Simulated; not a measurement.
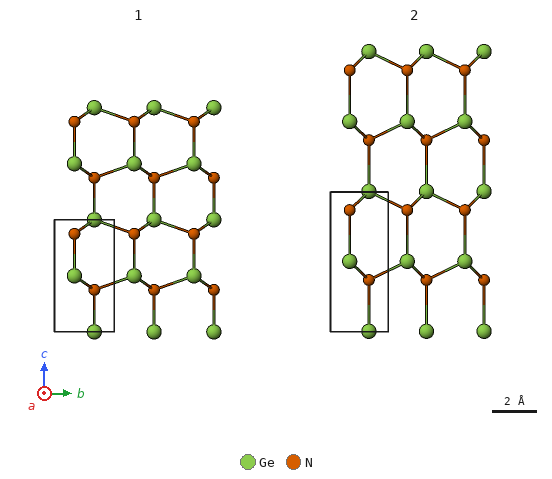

Two geometries of crystalline GeN (a generated structure, set up in P6_3mc), drawn at one scale. One is the start of a relaxation, the other its converged end. Style: ball-and-stick. Shown: the cell of the calculation, reduced to other axes, repeated 1 × 3 × 2 with one cell outlined, along the a axis. Lengths and directions refer to the drawn axes.

The calculation used DFT, PAW plane waves, PBEsol. (plane-wave cutoff 420 eV; k-point mesh 11 × 11 × 6; occupations fermi dirac; smearing width 0.1 eV; no spin polarisation; cell and atoms relaxed; at most 60 steps)

> Which one is relaxed?

Structure 2 is the relaxed one. The start is a swapped structure. Over 14 accepted moves (17 points after the start) the energy falls by 269 meV per atom. Largest force component: 0.13 eV/Å at the start, 0.00042 eV/Å at the end. Pressure: 26.67 GPa at the start and 0.01 GPa at the end. At 3 points the geometry stayed and the basis and grid were re-selected for the new cell (energy shift of 28.6 meV per atom at most each time). The largest moves relative to the cell, 0.027 Å, are those of Ge and N atoms. Largest moves by element: N 0.027 Å, Ge 0.027 Å. The drawn cell changes as follows: a = b 3.179 → 3.063 Å (−3.6 %), c 5.164 → 6.442 Å (+24.7 %); the volume changes by +15.8 %. Among the contacts that change: Ge–N 1.937 → 2.362 Å, Ge–N 1.946 → 1.966 Å. Bond angles that change, for instance: Ge–N–Ge 109.6° → 102.3°, N–Ge–N 109.6° → 102.3°, N–Ge–N 109.4° → 115.9°. The space group stays P6_3mc (No. 186).

Cost: the run behind this (4 atoms in its input) took 84 s of wall time on 2 threads of Arm Neoverse V2, with a peak memory of 0.4 GiB. Command: `dft run input.yaml --threads 2 --pin off --max-ram 2560MiB --backend cpu --events-out ev --progress --plain --runs-dir out`. The host was shared with other jobs. The program was a development build.
